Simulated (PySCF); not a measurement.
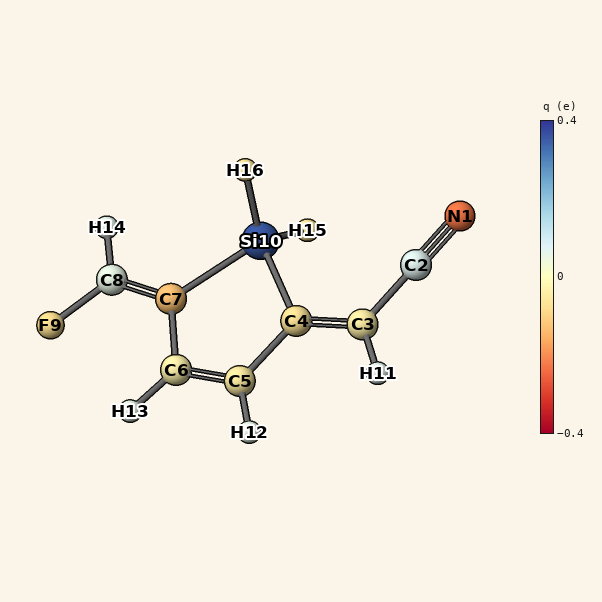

Atoms are coloured by their Hirshfeld charges. The computed structure is the end point of a GFN2-xTB optimisation. No frequency run is at hand to confirm it as a minimum. Properties computed with PBE0/pcSseg-1, gas phase (PySCF 2.14.0).

List the Hirshfeld charges.

```json
{"atom": "N1", "value (e)": "−0.22"}
{"atom": "C2", "value (e)": "0.07"}
{"atom": "C3", "value (e)": "−0.04"}
{"atom": "C4", "value (e)": "−0.06"}
{"atom": "C5", "value (e)": "−0.05"}
{"atom": "C6", "value (e)": "−0.03"}
{"atom": "C7", "value (e)": "−0.12"}
{"atom": "C8", "value (e)": "0.06"}
{"atom": "F9", "value (e)": "−0.08"}
{"atom": "Si10", "value (e)": "0.35"}
{"atom": "H11", "value (e)": "0.07"}
{"atom": "H12", "value (e)": "0.06"}
{"atom": "H13", "value (e)": "0.06"}
{"atom": "H14", "value (e)": "0.06"}
{"atom": "H15", "value (e)": "−0.06"}
{"atom": "H16", "value (e)": "−0.06"}
```

The geometry is semi-empirical. Around Si such bond lengths and angles can be off by a tenth of an ångström or more and by several degrees, and values that hang on the shape move with them.

The PBE0/pcSseg-1 NMR shielding run behind this (16 atoms in its input) needed 76 s (wall time) on one thread of Arm Neoverse N1, with a peak memory of 0.91 GiB. The host was shared, so the time is rough.
